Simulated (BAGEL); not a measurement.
**SiBr2 (SMILES Br[Si]Br) at HF/6-31G(d) (density fitting with qzvpp-jkfit, spherical functions)**

What is the vertical singlet–triplet gap of SiBr2 at HF/6-31G* (density fitting with qzvpp-jkfit, spherical functions)? 

The results are computed with BAGEL 1.2.2.

## (1) Starting point

SiBr2 has 3 atoms, charge 0, and is taken as a singlet. As SMILES, `Br[Si]Br`. The coordinates come from a GFN2-xTB relaxation.

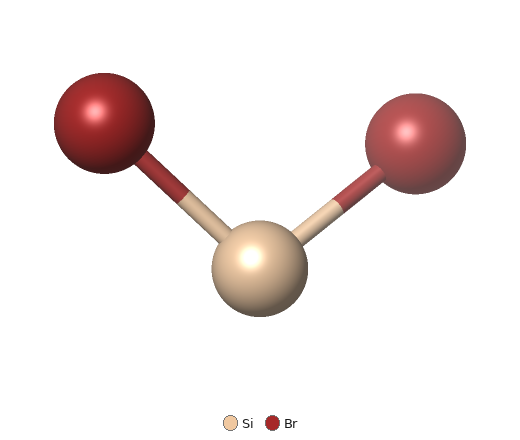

Viewed from a chosen angle; silicon light orange, bromine red.

## (2) The energy at HF/6-31G(d) (density fitting with qzvpp-jkfit, spherical functions)

The input, calc.json:

```json
{ "bagel" : [

{
  "title" : "molecule",
  "basis" : "6-31gs.json",
  "df_basis" : "qzvpp-jkfit",
  "angstrom" : true,
  "geometry" : [
    { "atom" : "Si", "xyz" : [    0.005490,   -0.007080,   -0.966190 ] },
    { "atom" : "Br", "xyz" : [    1.730570,   -0.019010,    0.492120 ] },
    { "atom" : "Br", "xyz" : [   -1.736060,    0.026090,    0.474080 ] }
  ]
},
{
  "title" : "hf"
},
{
  "title" : "print",
  "file" : "orbitals.molden",
  "orbitals" : true
}

]}
```

The basis set 6-31G* is read from a file made from the Basis Set Exchange's data (not shown).

The run is started by

```sh
$ BAGEL_NUM_THREADS=1 BAGEL calc.json > calc.out
```

Log:

```text
* using 1 threads per process

  ===============================================================
  ===============================================================

  *** Geometry ***

  { "atom" : "Si", "xyz" : [      0.010375,     -0.013379,     -1.825834 ] },
  { "atom" : "Br", "xyz" : [      3.270303,     -0.035924,      0.929972 ] },
  { "atom" : "Br", "xyz" : [     -3.280678,      0.049303,      0.895881 ] },

  Number of auxiliary basis functions:      660

  Since a DF basis is specified, we compute 2- and 3-index integrals:
    o Being stored without compression. Storage requirement is 0.036 GB

  Number of basis functions:       82
  Number of electrons      :       84

    * METHOD: MOLECULE                             0.36

  *** RHF ***

  === Nuclear Repulsion ===
   416.4878840710

      * DIIS with orbital gradients will be used.

  === RHF iteration (6-31gs.json) ===
      0      -5433.09949436          0.00857423           0.14
      1      -5433.15903922          0.00529316           0.13
      2      -5433.17841643          0.00070555           0.13
      3      -5433.17961589          0.00026569           0.15
      4      -5433.17981328          0.00006888           0.19
      5      -5433.17982800          0.00002592           0.16
      6      -5433.17982977          0.00000695           0.14
      7      -5433.17982983          0.00000151           0.14
      8      -5433.17982984          0.00000045           0.13
      9      -5433.17982984          0.00000014           0.13
     10      -5433.17982984          0.00000004           0.13
     11      -5433.17982984          0.00000001           0.14
     12      -5433.17982984          0.00000001           0.19
    * SCF iteration converged.

    * Permanent dipole moment:
           (   -0.006694,     0.004817,     0.652013) a.u.

    * METHOD: HF                                   2.15

    * METHOD: PRINT                                0.01

  ===============================================================
```

Run time: 2.8 s. Hardware: 1 thread of Intel Xeon 6975P-C (Granite Rapids), shared host; peak memory 0.18 GiB.

## (3) The triplet, same level

The input, job.json:

```json
{ "bagel" : [

{
  "title" : "molecule",
  "basis" : "6-31gs.json",
  "df_basis" : "qzvpp-jkfit",
  "angstrom" : true,
  "geometry" : [
    { "atom" : "Si", "xyz" : [       0.005490,      -0.007080,      -0.966190 ] },
    { "atom" : "Br", "xyz" : [       1.730570,      -0.019010,       0.492120 ] },
    { "atom" : "Br", "xyz" : [      -1.736060,       0.026090,       0.474080 ] }
  ]
},

{
  "title" : "uhf",
  "nopen" : 2
},

{
  "title" : "print",
  "file" : "orbitals.molden",
  "orbitals" : true
}

]}
```

The basis set 6-31G* is read from a file made from the Basis Set Exchange's data (not shown).

The run is started by

```sh
$ BAGEL_NUM_THREADS=1 BAGEL job.json > job.out
```

Log:

```text
* using 1 threads per process

  ===============================================================
  ===============================================================

  *** Geometry ***

  { "atom" : "Si", "xyz" : [      0.010375,     -0.013379,     -1.825834 ] },
  { "atom" : "Br", "xyz" : [      3.270303,     -0.035924,      0.929972 ] },
  { "atom" : "Br", "xyz" : [     -3.280678,      0.049303,      0.895881 ] },

  Number of auxiliary basis functions:      660

  Since a DF basis is specified, we compute 2- and 3-index integrals:
    o Being stored without compression. Storage requirement is 0.036 GB

  Number of basis functions:       82
  Number of electrons      :       84

    * METHOD: MOLECULE                             0.40

  *** Open-shell HF ***

  === Nuclear Repulsion ===
   416.4878840710

      * DIIS with orbital gradients will be used.

  === UHF iteration (6-31gs.json) ===
      0      -5433.03817730          0.01451712           0.27
      1      -5433.10188116          0.00876915           0.27
      2      -5433.11734201          0.00514301           0.27
      3      -5433.12197882          0.00086619           0.27
      4      -5433.12297798          0.00035995           0.26
      5      -5433.12317301          0.00014056           0.26
      6      -5433.12323787          0.00004868           0.27
      7      -5433.12325140          0.00001935           0.36
      8      -5433.12325504          0.00000730           0.27
      9      -5433.12325609          0.00000221           0.27
     10      -5433.12325619          0.00000079           0.28
     11      -5433.12325620          0.00000027           0.33
     12      -5433.12325620          0.00000008           0.27
     13      -5433.12325620          0.00000003           0.26
     14      -5433.12325620          0.00000001           0.28
     15      -5433.12325620          0.00000001           0.35
    * SCF iteration converged.

    * S^2 (UHF) is 2.0089

    * Permanent dipole moment:
           (   -0.007139,     0.006903,     0.938761) a.u.

    * METHOD: UHF                                  4.78

    * METHOD: PRINT                                0.01

  ===============================================================
```

It took 5.4 s on 1 thread of Intel Xeon 6975P-C (Granite Rapids), shared host; peak memory 0.18 GiB.

## (4) Summary of results

At HF/6-31G* (density fitting with qzvpp-jkfit, spherical functions):

| quantity | value |
| --- | --- |
| singlet: total energy | -5433.17983 Eh |
| singlet: dipole moment | 1.66 D |
| singlet: HOMO energy | -10.05 eV |
| singlet: LUMO energy | -0.24 eV |
| singlet: HOMO–LUMO gap | 9.81 eV |
| triplet: total energy | -5433.12326 Eh |
| triplet: dipole moment | 2.39 D |
| triplet: ⟨S²⟩ | 2.009 |
| vertical energy of the triplet above the singlet | 1.539 eV |

In words: At this shape the triplet lies 1.54 eV (149 kJ/mol) above the singlet.
